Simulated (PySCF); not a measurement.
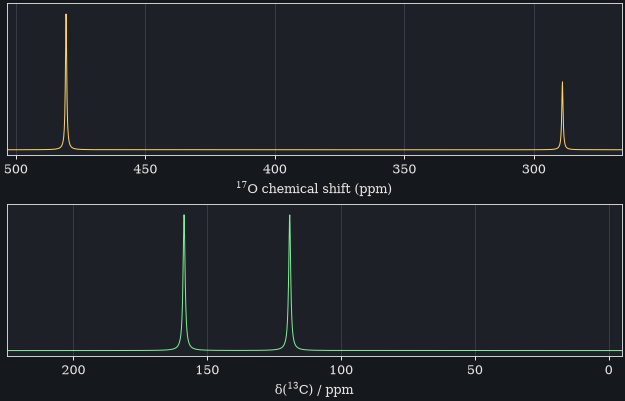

GIAO shifts, ωB97X-D/pcSseg-1 (IEF-PCM chloroform) with PySCF, at a PBE0-D3(BJ)/def2-SVP geometry (no frequency check), against H₂O for ¹⁷O and TMS for ¹³C computed at the same level (¹⁷O: a single water molecule, while the usual scale starts at liquid water and gives values some tens of ppm lower). fully decoupled, line heights follow the number of nuclei, widths are arbitrary (no quadrupolar broadening); values of one conformer, averaged over methyl-type rotors and exact or near symmetry; other conformers aren't averaged in.

Which structure fits the spectrum?
A. C₄H₁₀O₂S, SMILES CCS(=O)(=O)CC
B. C₇H₇NO₂, SMILES COC(=O)c1ccccn1
C. C₄F₆O₃ ((CF3CO)2O), SMILES O=C(OC(=O)C(F)(F)F)C(F)(F)F
D. C₅H₄O₂S, SMILES O=C(O)c1cccs1

C. Its ¹⁷O signals: 480.6 (2 O), 288.9 (1 O) ppm. Its ¹³C signals: 158.6 (2 C), 119.2 (2 C) ppm.

Timing: 4 timed runs behind this (wB97X-D/pcSseg-1 NMR shielding; inputs of 12 to 17 atoms) needed 21 to 57 s of wall time each, on one thread of various Intel Xeon processors. The hosts were shared, so the times are rough.
